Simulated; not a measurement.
**Run report: CH4F2Si, geometry relaxation (part 2 of 2)**

The same run, continued: CH4F2Si; RKS PBE0-D4/def2-TZVP. The geometry is a transition state displaced along its imaginary mode. The reaction was set up to form H2–H4 and to break Si1–H2 and C3–H4 (atoms counted from 1 in the order of the input); sticks are drawn by distance alone.

Geometry of the input (Å):
```
Si -0.4215  0.0758  0.5785
H  0.0535  -1.2727  1.0683
C  0.4799  0.2420  -0.9471
H  0.5792  -0.9159  -0.0735
F  -0.0353  1.0110  1.8036
F  -1.9928  -0.1602  0.5135
H  -0.0117  0.1017  -1.9181
H  1.3486  0.9182  -1.0251
```

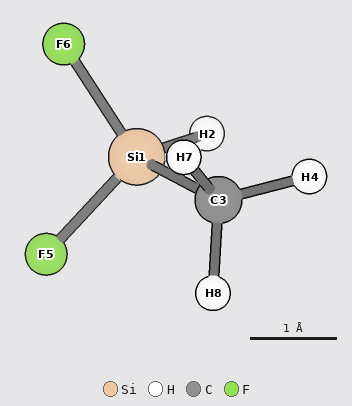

Figure 1. The geometry at step 18 of the log (ball-and-stick view, seen at a tilt; atoms are numbered from 1 in the order of the input).

## Trajectory as extended XYZ, continued
```
8
Properties=species:S:1:pos:R:3:forces:R:3 step=7 energy=-14410.94447 accepted=F
Si   -0.4538   -0.0496    0.7354    0.8710  -1.2726  -0.1641
H    -0.1939   -1.3036    1.4836   -0.1237   0.1070   0.0892
C     0.5331    0.0179   -0.8283   -0.0858   0.4039  -0.2350
H     1.1738   -0.8468   -1.0324   -0.1925   0.0238   0.2726
F    -0.0834    1.1476    1.6862    0.0210   0.5551   0.2653
F    -1.9960    0.0032    0.4307   -0.5691   0.2004  -0.1218
H    -0.1550    0.1258   -1.6742    0.1101   0.0341  -0.0073
H     1.1750    0.9056   -0.8008   -0.0309  -0.0517  -0.0989
8
Properties=species:S:1:pos:R:3:forces:R:3 step=8 energy=-14410.98772
Si   -0.4305   -0.0802    0.7286   -0.0918   0.0848   0.0631
H    -0.1928   -1.3200    1.4960   -0.0018   0.0058  -0.0015
C     0.5222    0.0534   -0.8435    0.0332  -0.0718   0.0154
H     1.1270   -0.8485   -0.9592    0.0632   0.0068  -0.1048
F    -0.0825    1.1439    1.6848   -0.0121  -0.0197  -0.0003
F    -1.9919    0.0011    0.4299    0.0134  -0.0044   0.0178
H    -0.1429    0.1342   -1.7058    0.0114   0.0071   0.0146
H     1.1911    0.9162   -0.8306   -0.0154  -0.0086  -0.0042
8
Properties=species:S:1:pos:R:3:forces:R:3 step=9 energy=-14410.99075
Si   -0.4321   -0.0820    0.7325    0.0052  -0.0219   0.0124
H    -0.2010   -1.3170    1.5104   -0.0049   0.0130  -0.0037
C     0.5264    0.0436   -0.8411    0.0098  -0.0119  -0.0048
H     1.1421   -0.8461   -0.9910    0.0040  -0.0009  -0.0068
F    -0.0845    1.1476    1.6805   -0.0061   0.0060   0.0043
F    -1.9914    0.0018    0.4277   -0.0061   0.0043   0.0039
H    -0.1459    0.1387   -1.6962   -0.0018   0.0062  -0.0029
H     1.1863    0.9134   -0.8227    0.0000   0.0052  -0.0024
8
Properties=species:S:1:pos:R:3:forces:R:3 step=10 energy=-14410.99081
Si   -0.4318   -0.0830    0.7330    0.0027  -0.0037   0.0002
H    -0.2025   -1.3159    1.5134    0.0008   0.0000  -0.0002
C     0.5273    0.0423   -0.8412    0.0026  -0.0031  -0.0016
H     1.1434   -0.8464   -0.9954   -0.0026   0.0017   0.0002
F    -0.0855    1.1481    1.6798   -0.0028   0.0022   0.0001
F    -1.9911    0.0012    0.4277   -0.0013   0.0015   0.0008
H    -0.1461    0.1408   -1.6952   -0.0016   0.0005  -0.0009
H     1.1862    0.9129   -0.8220    0.0022   0.0008   0.0013
8
Properties=species:S:1:pos:R:3:forces:R:3 step=11 energy=-14410.99082
Si   -0.4317   -0.0832    0.7331    0.0013   0.0005  -0.0014
H    -0.2018   -1.3156    1.5139    0.0008  -0.0006   0.0006
C     0.5274    0.0422   -0.8412    0.0001  -0.0005  -0.0001
H     1.1426   -0.8470   -0.9964   -0.0023   0.0007   0.0005
F    -0.0865    1.1487    1.6793   -0.0017   0.0001  -0.0009
F    -1.9911    0.0006    0.4277    0.0007  -0.0003   0.0005
H    -0.1462    0.1421   -1.6950    0.0002   0.0010   0.0002
H     1.1872    0.9122   -0.8213    0.0009  -0.0009   0.0005
8
Properties=species:S:1:pos:R:3:forces:R:3 step=12 energy=-14410.99089
Si   -0.4311   -0.0838    0.7334   -0.0085   0.0235  -0.0056
H    -0.1950   -1.3121    1.5184    0.0010  -0.0028   0.0030
C     0.5282    0.0416   -0.8416   -0.0122   0.0138   0.0062
H     1.1337   -0.8527   -1.0042   -0.0009  -0.0042   0.0004
F    -0.0953    1.1544    1.6753    0.0062  -0.0101  -0.0061
F    -1.9912   -0.0072    0.4278    0.0098  -0.0117  -0.0032
H    -0.1464    0.1548   -1.6934    0.0104   0.0029   0.0079
H     1.1970    0.9050   -0.8156   -0.0058  -0.0114  -0.0026
8
Properties=species:S:1:pos:R:3:forces:R:3 step=13 energy=-14410.96853 accepted=F
Si   -0.4240   -0.0914    0.7368   -0.2109   0.4506   0.0843
H    -0.0955   -1.2603    1.5830   -0.0258   0.0681  -0.0155
C     0.5379    0.0337   -0.8454    0.0448   0.2118  -0.2909
H     1.0023   -0.9347   -1.1155   -0.2104   0.4615   0.1102
F    -0.2198    1.2354    1.6167    0.0747  -0.4023  -0.2368
F    -1.9926   -0.1225    0.4283    0.2686  -0.1418  -0.0029
H    -0.1472    0.3407   -1.6703    0.5215  -0.1583   0.5006
H     1.3388    0.7992   -0.7336   -0.4623  -0.4896  -0.1489
8
Properties=species:S:1:pos:R:3:forces:R:3 step=14 energy=-14410.99135
Si   -0.4308   -0.0833    0.7337   -0.0071   0.0213  -0.0093
H    -0.1813   -1.3036    1.5267    0.0042  -0.0052   0.0055
C     0.5282    0.0419   -0.8414   -0.0185   0.0123   0.0176
H     1.1127   -0.8630   -1.0173    0.0072  -0.0256  -0.0016
F    -0.1106    1.1646    1.6677    0.0100  -0.0025  -0.0038
F    -1.9914   -0.0266    0.4275    0.0035  -0.0144  -0.0081
H    -0.1438    0.1815   -1.6906   -0.0058   0.0085  -0.0039
H     1.2168    0.8885   -0.8062    0.0065   0.0056   0.0037
8
Properties=species:S:1:pos:R:3:forces:R:3 step=15 energy=-14410.99200
Si   -0.4301   -0.0842    0.7339   -0.0232   0.0612   0.0018
H    -0.1667   -1.2959    1.5361    0.0005   0.0014   0.0045
C     0.5292    0.0412   -0.8415   -0.0169   0.0255   0.0006
H     1.0929   -0.8750   -1.0325   -0.0103   0.0033   0.0013
F    -0.1269    1.1763    1.6586    0.0114  -0.0347  -0.0228
F    -1.9916   -0.0444    0.4264    0.0290  -0.0296  -0.0066
H    -0.1436    0.2089   -1.6868    0.0284   0.0066   0.0258
H     1.2368    0.8731   -0.7941   -0.0189  -0.0337  -0.0045
8
Properties=species:S:1:pos:R:3:forces:R:3 step=16 energy=-14410.98426 accepted=F
Si   -0.4264   -0.0871    0.7352   -0.1569   0.2828   0.1050
H    -0.0922   -1.2531    1.5849   -0.0281   0.0766  -0.0297
C     0.5333    0.0381   -0.8422    0.1018   0.0935  -0.2812
H     0.9869   -0.9344   -1.1113   -0.1882   0.4231   0.0894
F    -0.2113    1.2355    1.6123    0.0053  -0.2978  -0.1815
F    -1.9921   -0.1408    0.4212    0.2342  -0.0741   0.0268
H    -0.1389    0.3523   -1.6666    0.3840  -0.1251   0.3757
H     1.3406    0.7896   -0.7333   -0.3521  -0.3791  -0.1045
8
Properties=species:S:1:pos:R:3:forces:R:3 step=17 energy=-14410.99529
Si   -0.4297   -0.0811    0.7340   -0.0220   0.0046   0.0110
H    -0.1357   -1.2741    1.5540    0.0067   0.0091   0.0055
C     0.5281    0.0423   -0.8408    0.0140   0.0196  -0.0222
H     1.0421   -0.8973   -1.0606   -0.0287   0.0220   0.0017
F    -0.1587    1.1990    1.6403   -0.0022  -0.0119  -0.0214
F    -1.9910   -0.0930    0.4238    0.0256  -0.0116  -0.0044
H    -0.1355    0.2713   -1.6789    0.0265   0.0066   0.0310
H     1.2803    0.8329   -0.7717   -0.0199  -0.0383  -0.0012
8
Properties=species:S:1:pos:R:3:forces:R:3 step=18 energy=-14410.99882
Si   -0.4280   -0.0836    0.7351   -0.0604   0.1148   0.0295
H    -0.0990   -1.2505    1.5809   -0.0022   0.0279  -0.0074
C     0.5298    0.0415   -0.8406    0.0393   0.0364  -0.1026
H     0.9852   -0.9219   -1.1016   -0.0782   0.1416   0.0262
F    -0.2012    1.2272    1.6149   -0.0052  -0.1064  -0.0725
F    -1.9892   -0.1433    0.4204    0.0935  -0.0367   0.0095
H    -0.1285    0.3446   -1.6658    0.1372  -0.0320   0.1451
H     1.3308    0.7861   -0.7432   -0.1240  -0.1457  -0.0278
8
Properties=species:S:1:pos:R:3:forces:R:3 step=19 energy=-14411.00333
Si   -0.4263   -0.0831    0.7358   -0.1120   0.1644   0.0631
H    -0.0462   -1.2109    1.6159   -0.0131   0.0579  -0.0300
C     0.5305    0.0416   -0.8400    0.1062   0.0495  -0.2251
H     0.8965   -0.9495   -1.1578   -0.1292   0.3293   0.0807
F    -0.2629    1.2641    1.5789   -0.0093  -0.1910  -0.1231
F    -1.9840   -0.2218    0.4178    0.1748  -0.0324   0.0260
H    -0.1076    0.4508   -1.6433    0.2627  -0.1241   0.2776
H     1.3999    0.7088   -0.7072   -0.2801  -0.2535  -0.0691
8
Properties=species:S:1:pos:R:3:forces:R:3 step=20 energy=-14411.01481
Si   -0.4258   -0.0815    0.7360   -0.1059   0.1279   0.0503
H    -0.0098   -1.1769    1.6394   -0.0076   0.0454  -0.0294
C     0.5294    0.0430   -0.8385    0.1064   0.0341  -0.1990
H     0.8269   -0.9555   -1.1966   -0.0982   0.2789   0.0806
F    -0.3075    1.2857    1.5514   -0.0096  -0.1532  -0.1019
F    -1.9762   -0.2819    0.4177    0.1605  -0.0169   0.0232
H    -0.0790    0.5247   -1.6213    0.2008  -0.1231   0.2274
H     1.4417    0.6425   -0.6879   -0.2464  -0.1931  -0.0512
8
Properties=species:S:1:pos:R:3:forces:R:3 step=21 energy=-14411.02615
Si   -0.4253   -0.0677    0.7257    0.0180  -0.0839  -0.0189
H     0.0809   -1.0870    1.6482    0.0352  -0.1411   0.2158
C     0.5317    0.0385   -0.8361   -0.1956   0.0572   0.1892
H     0.6697   -0.9515   -1.2688    0.0228  -0.0510  -0.0737
F    -0.4019    1.3291    1.4826   -0.0324   0.0611  -0.0071
F    -1.9464   -0.4083    0.4153   -0.0512   0.0218  -0.0049
H    -0.0132    0.6663   -1.5381    0.0603   0.0924  -0.2087
H     1.5044    0.4806   -0.6286    0.1429   0.0437  -0.0917
8
Properties=species:S:1:pos:R:3:forces:R:3 step=22 energy=-14411.02483 accepted=F
Si   -0.4154   -0.0935    0.7454   -0.0543   0.3075  -0.2635
H     0.0811   -1.0739    1.7423    0.0288   0.0579  -0.1705
C     0.5232    0.0590   -0.8463    0.0133  -0.1894   0.2831
H     0.6049   -0.9272   -1.3070    0.0508  -0.0273  -0.0976
F    -0.4418    1.3325    1.4515    0.0169  -0.0165   0.0910
F    -1.9294   -0.4596    0.4221   -0.0088  -0.0884   0.0348
H     0.0448    0.7350   -1.5602   -0.0714  -0.0270   0.1461
H     1.5324    0.4277   -0.6477    0.0246  -0.0168  -0.0232
8
Properties=species:S:1:pos:R:3:forces:R:3 step=23 energy=-14411.03762
Si   -0.4241   -0.0764    0.7350    0.0180   0.0239  -0.0465
H     0.0839   -1.0809    1.6907    0.0036  -0.0019   0.0119
C     0.5278    0.0461   -0.8374   -0.0347  -0.0103   0.0897
H     0.6409   -0.9409   -1.2916    0.0019   0.0051  -0.0257
F    -0.4260    1.3336    1.4718   -0.0108  -0.0054   0.0012
F    -1.9420   -0.4340    0.4215   -0.0014  -0.0088   0.0053
H     0.0164    0.6996   -1.5474    0.0167   0.0071  -0.0088
H     1.5230    0.4529   -0.6426    0.0067  -0.0097  -0.0271
8
Properties=species:S:1:pos:R:3:forces:R:3 step=24 energy=-14411.03740 accepted=F
Si   -0.4227   -0.0752    0.7351   -0.0406   0.0184  -0.0002
H     0.1227   -1.0353    1.7188   -0.0163   0.0215  -0.0202
C     0.5274    0.0474   -0.8362    0.0757  -0.0059  -0.0875
H     0.5568   -0.9297   -1.3382    0.0171   0.2044   0.0643
F    -0.4815    1.3529    1.4366   -0.0151  -0.0508  -0.0113
F    -1.9250   -0.5032    0.4246    0.0617   0.0252   0.0272
H     0.0633    0.7780   -1.5130    0.1128  -0.1492   0.1143
H     1.5588    0.3650   -0.6276   -0.1953  -0.0637  -0.0867
8
Properties=species:S:1:pos:R:3:forces:R:3 step=25 energy=-14411.03902
Si   -0.4237   -0.0732    0.7330   -0.0438  -0.0631   0.1390
H     0.1018   -1.0572    1.7039   -0.0050   0.0227  -0.0196
C     0.5271    0.0448   -0.8322    0.0531   0.0280  -0.1341
H     0.6025   -0.9316   -1.3187   -0.0194   0.0128   0.0290
F    -0.4573    1.3425    1.4583    0.0001  -0.0011  -0.0264
F    -1.9346   -0.4674    0.4263    0.0231   0.0114  -0.0153
H     0.0431    0.7347   -1.5285    0.0095  -0.0032   0.0152
H     1.5407    0.4075   -0.6419   -0.0175  -0.0076   0.0123
8
Properties=species:S:1:pos:R:3:forces:R:3 step=26 energy=-14411.04003
Si   -0.4227   -0.0751    0.7359   -0.0278   0.0068   0.0293
H     0.1170   -1.0395    1.7173   -0.0052   0.0120  -0.0137
C     0.5273    0.0465   -0.8337    0.0281   0.0023  -0.0390
H     0.5675   -0.9237   -1.3355   -0.0030   0.0059   0.0074
F    -0.4797    1.3496    1.4424    0.0001  -0.0176  -0.0066
F    -1.9263   -0.4945    0.4262    0.0214   0.0033   0.0039
H     0.0644    0.7652   -1.5146   -0.0009  -0.0070   0.0164
H     1.5524    0.3716   -0.6379   -0.0127  -0.0058   0.0023
8
Properties=species:S:1:pos:R:3:forces:R:3 step=27 energy=-14411.04010
Si   -0.4228   -0.0748    0.7361   -0.0076   0.0081  -0.0004
H     0.1198   -1.0350    1.7187    0.0002   0.0007  -0.0013
C     0.5281    0.0464   -0.8344    0.0050  -0.0015  -0.0024
H     0.5607   -0.9225   -1.3391   -0.0006   0.0082   0.0035
F    -0.4846    1.3508    1.4400   -0.0003  -0.0097  -0.0043
F    -1.9243   -0.5000    0.4266    0.0097   0.0028   0.0015
H     0.0680    0.7711   -1.5107    0.0029  -0.0055   0.0058
H     1.5551    0.3640   -0.6372   -0.0094  -0.0031  -0.0024
8
Properties=species:S:1:pos:R:3:forces:R:3 step=28 energy=-14411.04011
Si   -0.4227   -0.0746    0.7361   -0.0018   0.0031  -0.0009
H     0.1205   -1.0341    1.7190    0.0000   0.0001  -0.0001
C     0.5281    0.0464   -0.8343    0.0011  -0.0007   0.0001
H     0.5591   -0.9220   -1.3396    0.0002   0.0029   0.0007
F    -0.4858    1.3509    1.4392   -0.0002  -0.0030  -0.0008
F    -1.9236   -0.5011    0.4264    0.0021   0.0006   0.0007
H     0.0688    0.7722   -1.5096    0.0013  -0.0020   0.0016
H     1.5555    0.3622   -0.6371   -0.0027  -0.0009  -0.0014
```

The PBE0-D4/def2-TZVP run behind this (8 atoms in its input) needed 45 s of wall time on 2 threads of AMD EPYC 9R45. Command: `dft run in.yaml --threads 2 --pin off --events-out ev --progress --plain --max-ram 4352MiB`. The host was shared with other jobs. The program was a development build.
